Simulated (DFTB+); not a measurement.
**Geometry relaxation of Si₂H₄O₂F₂ (part 2 of 5)**

Continued. System: Si₂H₄O₂F₂. Method: GFN1-xTB, R-SCC, dispersion built in (DFTB+ 25.1). The geometry comes from this level: PBE0-D4/def2-TZVP.

Geometry of the input (Å):
```
O  -1.7532  -0.7784  0.0062
Si -0.1238  -0.7747  -0.0032
O  0.5298  -1.2635  1.4117
F  0.4206  -1.8449  -1.0490
Si 0.5480  1.3782  -0.6405
F  0.3995  2.3209  0.6563
H  -2.2223  -1.5757  0.2622
H  0.3415  -0.7469  2.1969
H  -0.2894  1.9481  -1.7249
H  1.9745  1.3974  -1.0526
```

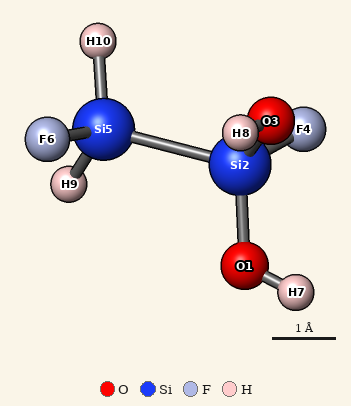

*The structure as given in the input (ball-and-stick view, seen at a tilt; atoms are numbered from 1 in the order of the input).*

## Log, continued
```
 iSCC Total electronic   Diff electronic      SCC error
    1   -0.25993514E+02    0.00000000E+00    0.10760803E-01
    2   -0.25993523E+02    0.12061277E-02    0.81853773E-02
    3   -0.25993528E+02   -0.93344940E-05    0.18686837E-02
    4   -0.25993529E+02   -0.43861521E-05    0.61990373E-03
    5   -0.25993529E+02   -0.96470222E-06    0.31778759E-03
    6   -0.25993529E+02   -0.91044832E-07    0.13136751E-03
    7   -0.25993529E+02   -0.41167887E-08    0.41539225E-04
    8   -0.25993529E+02   -0.19217836E-08    0.18620349E-04
    9   -0.25993529E+02   -0.90420116E-10    0.31946316E-05
   10   -0.25993529E+02   -0.25995206E-10    0.57498048E-06
   11   -0.25993529E+02   -0.51478821E-11    0.64305933E-07
   12   -0.25993529E+02   -0.60396133E-13    0.40102860E-07
   13   -0.25993529E+02    0.71054274E-14    0.51194933E-08

Total Energy:                      -25.8664069014 H         -703.8607 eV
Extrapolated to 0K:                -25.8664069014 H         -703.8607 eV
Total Mermin free energy:          -25.8664069014 H         -703.8607 eV
Force related energy:              -25.8664069014 H         -703.8607 eV

total energy  -2.5866407E+01 H       energy change -1.4974866E-03 H
gradient norm  2.4458474E-02 H/a0    max. gradient  1.2405512E-02 H/a0
step length    1.8557526E-01 a0      max. step      8.2281666E-02 a0

--------------------------------------------------------------------------------

***  Geometry step: 9

 iSCC Total electronic   Diff electronic      SCC error
    1   -0.25990353E+02    0.00000000E+00    0.12567054E-01
    2   -0.25990357E+02    0.31758222E-02    0.86972670E-02
    3   -0.25990359E+02   -0.45721366E-05    0.15612015E-02
    4   -0.25990359E+02   -0.14233100E-05    0.70455788E-03
    5   -0.25990359E+02   -0.23579134E-06    0.15413256E-03
    6   -0.25990359E+02   -0.77138349E-07    0.44799519E-04
    7   -0.25990359E+02   -0.46192739E-08    0.17013965E-04
    8   -0.25990359E+02   -0.36691006E-09    0.80651396E-05
    9   -0.25990359E+02   -0.39495518E-10    0.90241744E-06
   10   -0.25990359E+02   -0.14750867E-10    0.16593417E-06
   11   -0.25990359E+02   -0.78159701E-13    0.78746536E-07
   12   -0.25990359E+02   -0.71054274E-14    0.17469993E-07
   13   -0.25990359E+02    0.00000000E+00    0.17465998E-08

Total Energy:                      -25.8672145101 H         -703.8827 eV
Extrapolated to 0K:                -25.8672145101 H         -703.8827 eV
Total Mermin free energy:          -25.8672145101 H         -703.8827 eV
Force related energy:              -25.8672145101 H         -703.8827 eV

total energy  -2.5867215E+01 H       energy change -8.0760868E-04 H
gradient norm  1.7115311E-02 H/a0    max. gradient  1.0001971E-02 H/a0
step length    1.5889159E-01 a0      max. step      7.6363511E-02 a0

--------------------------------------------------------------------------------

***  Geometry step: 10

 iSCC Total electronic   Diff electronic      SCC error
    1   -0.25989537E+02    0.00000000E+00    0.78934124E-02
    2   -0.25989543E+02    0.82204003E-03    0.49495782E-02
    3   -0.25989545E+02   -0.59189373E-05    0.15134491E-02
    4   -0.25989545E+02   -0.22019095E-05    0.58379565E-03
    5   -0.25989545E+02    0.43845354E-08    0.14478354E-03
    6   -0.25989545E+02   -0.10189892E-06    0.52807083E-04
    7   -0.25989545E+02   -0.19802684E-08    0.21507145E-04
    8   -0.25989545E+02   -0.16254731E-09    0.44614681E-05
    9   -0.25989545E+02   -0.82586382E-10    0.11666811E-05
   10   -0.25989545E+02   -0.58264504E-11    0.42960862E-06
   11   -0.25989545E+02   -0.71764816E-12    0.68049186E-07
   12   -0.25989545E+02   -0.21316282E-13    0.17086198E-07
   13   -0.25989545E+02    0.00000000E+00    0.59849723E-08

Total Energy:                      -25.8676359303 H         -703.8942 eV
Extrapolated to 0K:                -25.8676359303 H         -703.8942 eV
Total Mermin free energy:          -25.8676359303 H         -703.8942 eV
Force related energy:              -25.8676359303 H         -703.8942 eV

total energy  -2.5867636E+01 H       energy change -4.2142027E-04 H
gradient norm  1.5441608E-02 H/a0    max. gradient  6.1477731E-03 H/a0
step length    7.6885718E-02 a0      max. step      3.5872866E-02 a0

--------------------------------------------------------------------------------

***  Geometry step: 11

 iSCC Total electronic   Diff electronic      SCC error
    1   -0.25986464E+02    0.00000000E+00    0.71302143E-02
    2   -0.25986471E+02    0.30813844E-02    0.49863088E-02
    3   -0.25986474E+02   -0.70882745E-05    0.14167136E-02
    4   -0.25986474E+02   -0.28085644E-05    0.35557309E-03
    5   -0.25986474E+02   -0.12012086E-06    0.88994862E-04
    6   -0.25986474E+02   -0.28094068E-07    0.35341852E-04
    7   -0.25986474E+02   -0.23912534E-08    0.13574728E-04
    8   -0.25986474E+02   -0.11923973E-09    0.70513812E-05
    9   -0.25986474E+02   -0.19078072E-11    0.17934795E-05
   10   -0.25986474E+02   -0.12505552E-10    0.40700657E-06
   11   -0.25986474E+02   -0.42632564E-12    0.46200939E-07
   12   -0.25986474E+02    0.35527137E-14    0.22850052E-07
   13   -0.25986474E+02    0.00000000E+00    0.83379061E-08

Total Energy:                      -25.8680206621 H         -703.9047 eV
Extrapolated to 0K:                -25.8680206621 H         -703.9047 eV
Total Mermin free energy:          -25.8680206621 H         -703.9047 eV
Force related energy:              -25.8680206621 H         -703.9047 eV

total energy  -2.5868021E+01 H       energy change -3.8473171E-04 H
gradient norm  1.6318734E-02 H/a0    max. gradient  8.0508334E-03 H/a0
step length    1.2344951E-01 a0      max. step      6.3975822E-02 a0

--------------------------------------------------------------------------------

***  Geometry step: 12

 iSCC Total electronic   Diff electronic      SCC error
    1   -0.25988330E+02    0.00000000E+00    0.68579071E-02
    2   -0.25988343E+02   -0.18560950E-02    0.46254239E-02
    3   -0.25988349E+02   -0.12815852E-04    0.11677208E-02
    4   -0.25988349E+02   -0.61252307E-05    0.25251775E-03
    5   -0.25988349E+02   -0.14805465E-06    0.12643904E-03
    6   -0.25988349E+02   -0.11643664E-07    0.37637357E-04
    7   -0.25988349E+02   -0.52470490E-08    0.11997510E-04
    8   -0.25988349E+02   -0.23716851E-09    0.84587674E-05
    9   -0.25988349E+02   -0.22978952E-10    0.12411882E-05
   10   -0.25988349E+02   -0.65263350E-11    0.28495502E-06
   11   -0.25988349E+02   -0.17053026E-12    0.39929200E-07
   12   -0.25988349E+02   -0.17763568E-13    0.16192035E-07
   13   -0.25988349E+02    0.00000000E+00    0.99942854E-08

Total Energy:                      -25.8685861235 H         -703.9200 eV
Extrapolated to 0K:                -25.8685861235 H         -703.9200 eV
Total Mermin free energy:          -25.8685861235 H         -703.9200 eV
Force related energy:              -25.8685861235 H         -703.9200 eV

total energy  -2.5868586E+01 H       energy change -5.6546140E-04 H
gradient norm  2.2696158E-02 H/a0    max. gradient  1.1376484E-02 H/a0
step length    8.7817023E-02 a0      max. step      3.1693260E-02 a0

--------------------------------------------------------------------------------

***  Geometry step: 13

 iSCC Total electronic   Diff electronic      SCC error
    1   -0.25988951E+02    0.00000000E+00    0.40747031E-02
    2   -0.25988960E+02   -0.60196456E-03    0.29515338E-02
    3   -0.25988961E+02   -0.86651572E-05    0.12071490E-02
    4   -0.25988962E+02   -0.16959586E-05    0.41968547E-03
    5   -0.25988962E+02   -0.15005805E-06    0.12522821E-03
    6   -0.25988962E+02   -0.28621312E-07    0.52661420E-04
    7   -0.25988962E+02   -0.13632082E-08    0.13211128E-04
    8   -0.25988962E+02   -0.24672531E-09    0.75320376E-05
    9   -0.25988962E+02   -0.18594903E-10    0.15362093E-05
   10   -0.25988962E+02   -0.59152683E-11    0.21792987E-06
   11   -0.25988962E+02   -0.41566750E-12    0.36078742E-07
   12   -0.25988962E+02   -0.21316282E-13    0.13927661E-07
   13   -0.25988962E+02    0.00000000E+00    0.35511061E-08

Total Energy:                      -25.8692573708 H         -703.9383 eV
Extrapolated to 0K:                -25.8692573708 H         -703.9383 eV
Total Mermin free energy:          -25.8692573708 H         -703.9383 eV
Force related energy:              -25.8692573708 H         -703.9383 eV

total energy  -2.5869257E+01 H       energy change -6.7124739E-04 H
gradient norm  1.9363903E-02 H/a0    max. gradient  8.1644146E-03 H/a0
step length    1.0950888E-01 a0      max. step      4.2363410E-02 a0

--------------------------------------------------------------------------------

***  Geometry step: 14

 iSCC Total electronic   Diff electronic      SCC error
    1   -0.25992526E+02    0.00000000E+00    0.12545447E-01
    2   -0.25992548E+02   -0.35644511E-02    0.68228681E-02
    3   -0.25992550E+02   -0.22002318E-04    0.35318215E-02
    4   -0.25992550E+02   -0.17493796E-05    0.65286632E-03
    5   -0.25992550E+02   -0.17939128E-06    0.26001989E-03
    6   -0.25992550E+02   -0.10054154E-06    0.72265456E-04
    7   -0.25992550E+02   -0.37671946E-08    0.32893626E-04
    8   -0.25992550E+02   -0.82779650E-09    0.12623167E-04
    9   -0.25992550E+02   -0.20910562E-09    0.23525507E-05
   10   -0.25992550E+02   -0.17919888E-10    0.26986623E-06
   11   -0.25992550E+02   -0.21458391E-11    0.18399677E-06
   12   -0.25992550E+02   -0.28421709E-13    0.31940514E-07
   13   -0.25992550E+02    0.35527137E-14    0.59860849E-08

Total Energy:                      -25.8699448031 H         -703.9570 eV
Extrapolated to 0K:                -25.8699448031 H         -703.9570 eV
Total Mermin free energy:          -25.8699448031 H         -703.9570 eV
Force related energy:              -25.8699448031 H         -703.9570 eV

total energy  -2.5869945E+01 H       energy change -6.8743228E-04 H
gradient norm  1.2313456E-02 H/a0    max. gradient  6.3310978E-03 H/a0
step length    1.2765238E-01 a0      max. step      6.1827760E-02 a0

--------------------------------------------------------------------------------

***  Geometry step: 15

 iSCC Total electronic   Diff electronic      SCC error
    1   -0.25992890E+02    0.00000000E+00    0.51383142E-02
    2   -0.25992895E+02   -0.33955111E-03    0.36838392E-02
    3   -0.25992897E+02   -0.54530741E-05    0.18539311E-02
    4   -0.25992897E+02   -0.15494877E-05    0.52489900E-03
    5   -0.25992897E+02   -0.28788065E-08    0.12912518E-03
    6   -0.25992897E+02   -0.56602214E-07    0.30364790E-04
    7   -0.25992897E+02   -0.49898219E-08    0.13130105E-04
    8   -0.25992897E+02   -0.21512747E-09    0.70655465E-05
    9   -0.25992897E+02   -0.58903993E-11    0.13130202E-05
   10   -0.25992897E+02   -0.37196912E-11    0.95394129E-07
   11   -0.25992897E+02   -0.52224891E-12    0.42527132E-07
   12   -0.25992897E+02    0.00000000E+00    0.81351974E-08

Total Energy:                      -25.8701284478 H         -703.9620 eV
Extrapolated to 0K:                -25.8701284478 H         -703.9620 eV
Total Mermin free energy:          -25.8701284478 H         -703.9620 eV
Force related energy:              -25.8701284478 H         -703.9620 eV

total energy  -2.5870128E+01 H       energy change -1.8364468E-04 H
gradient norm  1.2050013E-02 H/a0    max. gradient  5.5577059E-03 H/a0
step length    4.4690327E-02 a0      max. step      1.8695950E-02 a0

--------------------------------------------------------------------------------

***  Geometry step: 16

 iSCC Total electronic   Diff electronic      SCC error
    1   -0.25994902E+02    0.00000000E+00    0.58822456E-02
    2   -0.25994908E+02   -0.20049160E-02    0.46430701E-02
    3   -0.25994911E+02   -0.67128549E-05    0.18438908E-02
    4   -0.25994911E+02   -0.27149835E-05    0.63340382E-03
    5   -0.25994911E+02    0.21408699E-07    0.15787086E-03
    6   -0.25994911E+02   -0.81591736E-07    0.34578528E-04
    7   -0.25994911E+02   -0.70384090E-08    0.16080481E-04
    8   -0.25994911E+02   -0.42493298E-09    0.85274993E-05
    9   -0.25994911E+02   -0.15752732E-10    0.27799657E-05
   10   -0.25994911E+02   -0.57802652E-11    0.28785703E-06
   11   -0.25994911E+02   -0.90949470E-12    0.45660406E-07
   12   -0.25994911E+02   -0.10658141E-13    0.18700337E-07
   13   -0.25994911E+02    0.35527137E-14    0.39612729E-08

Total Energy:                      -25.8703335589 H         -703.9676 eV
Extrapolated to 0K:                -25.8703335589 H         -703.9676 eV
Total Mermin free energy:          -25.8703335589 H         -703.9676 eV
Force related energy:              -25.8703335589 H         -703.9676 eV

total energy  -2.5870334E+01 H       energy change -2.0511115E-04 H
gradient norm  1.1909479E-02 H/a0    max. gradient  4.8756817E-03 H/a0
step length    4.1839297E-02 a0      max. step      1.6435647E-02 a0

--------------------------------------------------------------------------------

***  Geometry step: 17

 iSCC Total electronic   Diff electronic      SCC error
    1   -0.25994819E+02    0.00000000E+00    0.51369006E-02
    2   -0.25994823E+02    0.91726718E-04    0.36907460E-02
    3   -0.25994824E+02   -0.34082978E-05    0.11712980E-02
    4   -0.25994825E+02   -0.16013256E-05    0.45899926E-03
    5   -0.25994825E+02   -0.64187546E-07    0.12389138E-03
    6   -0.25994825E+02   -0.29940541E-07    0.36288713E-04
    7   -0.25994825E+02   -0.14782771E-08    0.15707158E-04
    8   -0.25994825E+02   -0.37446668E-09    0.78703125E-05
    9   -0.25994825E+02   -0.16331825E-10    0.18032928E-05
   10   -0.25994825E+02   -0.63167249E-11    0.30663548E-06
   11   -0.25994825E+02   -0.82422957E-12    0.11496133E-07
   12   -0.25994825E+02   -0.17763568E-13    0.75178550E-08

Total Energy:                      -25.8705618735 H         -703.9738 eV
Extrapolated to 0K:                -25.8705618735 H         -703.9738 eV
Total Mermin free energy:          -25.8705618735 H         -703.9738 eV
Force related energy:              -25.8705618735 H         -703.9738 eV

total energy  -2.5870562E+01 H       energy change -2.2831453E-04 H
gradient norm  1.6194794E-02 H/a0    max. gradient  7.4307474E-03 H/a0
step length    8.0124356E-02 a0      max. step      3.7595577E-02 a0

--------------------------------------------------------------------------------

***  Geometry step: 18

 iSCC Total electronic   Diff electronic      SCC error
    1   -0.25997075E+02    0.00000000E+00    0.42690237E-02
    2   -0.25997077E+02   -0.22502215E-02    0.33132012E-02
    3   -0.25997078E+02   -0.23964136E-05    0.11655179E-02
    4   -0.25997078E+02   -0.10261797E-05    0.45411477E-03
    5   -0.25997078E+02   -0.78200237E-07    0.16372537E-03
    6   -0.25997078E+02   -0.32104314E-07    0.33582291E-04
    7   -0.25997078E+02   -0.36422634E-08    0.14332176E-04
    8   -0.25997078E+02   -0.30928504E-09    0.65856972E-05
    9   -0.25997078E+02   -0.16292745E-10    0.16332837E-05
   10   -0.25997078E+02   -0.61355365E-11    0.26924692E-06
   11   -0.25997078E+02   -0.73185902E-12    0.23390061E-07
   12   -0.25997078E+02   -0.24868996E-13    0.95617654E-08

Total Energy:                      -25.8708830440 H         -703.9825 eV
Extrapolated to 0K:                -25.8708830440 H         -703.9825 eV
Total Mermin free energy:          -25.8708830440 H         -703.9825 eV
Force related energy:              -25.8708830440 H         -703.9825 eV

total energy  -2.5870883E+01 H       energy change -3.2117049E-04 H
gradient norm  1.4484046E-02 H/a0    max. gradient  5.2176770E-03 H/a0
step length    9.0221918E-02 a0      max. step      4.3239625E-02 a0

--------------------------------------------------------------------------------

***  Geometry step: 19

 iSCC Total electronic   Diff electronic      SCC error
    1   -0.25997301E+02    0.00000000E+00    0.40519617E-02
    2   -0.25997307E+02   -0.22252105E-03    0.25446552E-02
    3   -0.25997309E+02   -0.62238914E-05    0.11080612E-02
    4   -0.25997309E+02   -0.22194473E-05    0.50975195E-03
    5   -0.25997309E+02   -0.11016922E-07    0.90863236E-04
    6   -0.25997309E+02   -0.21074712E-07    0.35096424E-04
    7   -0.25997309E+02   -0.15491146E-08    0.11925301E-04
    8   -0.25997309E+02   -0.13123724E-09    0.74938363E-05
    9   -0.25997309E+02   -0.13962165E-11    0.60298507E-06
   10   -0.25997309E+02   -0.31903369E-11    0.19218285E-06
   11   -0.25997309E+02   -0.23803182E-12    0.27046815E-07
   12   -0.25997309E+02   -0.35527137E-14    0.16881519E-07
   13   -0.25997309E+02    0.71054274E-14    0.23527725E-08

Total Energy:                      -25.8712118132 H         -703.9915 eV
Extrapolated to 0K:                -25.8712118132 H         -703.9915 eV
Total Mermin free energy:          -25.8712118132 H         -703.9915 eV
Force related energy:              -25.8712118132 H         -703.9915 eV

total energy  -2.5871212E+01 H       energy change -3.2876927E-04 H
gradient norm  1.4639752E-02 H/a0    max. gradient  6.8589899E-03 H/a0
step length    1.2614808E-01 a0      max. step      6.2412551E-02 a0

--------------------------------------------------------------------------------

***  Geometry step: 20

 iSCC Total electronic   Diff electronic      SCC error
    1   -0.26000609E+02    0.00000000E+00    0.54036568E-02
    2   -0.26000617E+02   -0.32995831E-02    0.37820709E-02
    3   -0.26000621E+02   -0.83973978E-05    0.14771581E-02
    4   -0.26000621E+02   -0.32171579E-05    0.47890885E-03
    5   -0.26000621E+02   -0.15640683E-07    0.16947014E-03
    6   -0.26000621E+02   -0.37244277E-07    0.54753845E-04
    7   -0.26000621E+02   -0.20962432E-08    0.13898471E-04
    8   -0.26000621E+02   -0.27792879E-09    0.61500967E-05
    9   -0.26000621E+02   -0.19952040E-10    0.96931828E-06
   10   -0.26000621E+02   -0.16733281E-10    0.25263449E-06
   11   -0.26000621E+02   -0.36237680E-12    0.71941868E-07
   12   -0.26000621E+02    0.00000000E+00    0.26424299E-07
   13   -0.26000621E+02   -0.35527137E-14    0.57299843E-08
```

The DFTB+ run behind this (10 atoms in its input) took 1.1 s of wall time on one thread of Intel Xeon Platinum 8259CL (Skylake/Cascade Lake). Command: `dftb+ > dftb.out`. The host was shared with other jobs, which can slow a run.
